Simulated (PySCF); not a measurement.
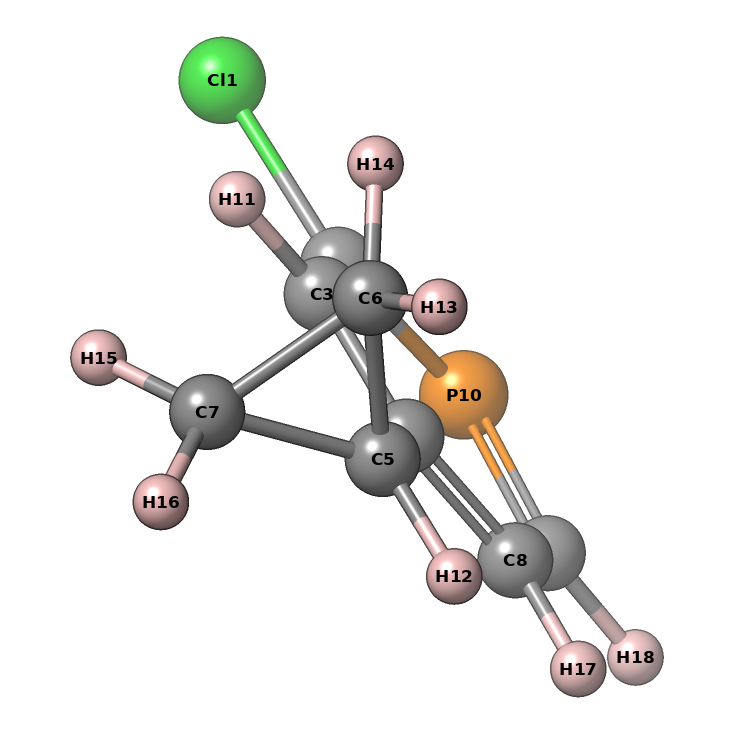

C4 lies behind C5. The molecule seen nearly along the C5–C4 bond, C5 in front. Depth is shown by fading: the farther an atom, the more it takes the colour of the background. The computed structure is the end point of a PBE0-D3(BJ)/def2-SVP optimisation. No frequency run is at hand to confirm it as a minimum.

**What is the torsion angle C6–C5–C4–C3? The sign is positive where the front bond must turn clockwise to cover the back bond.**

−36°, synclinal (gauche).

Run time: the PBE0-D3(BJ)/def2-SVP geometry optimisation behind this (18 atoms in its input) took 3.1 min of wall time on one thread of Intel Xeon Platinum 8488C, with a peak memory of 0.9 GiB. The host was shared, so the time is rough.
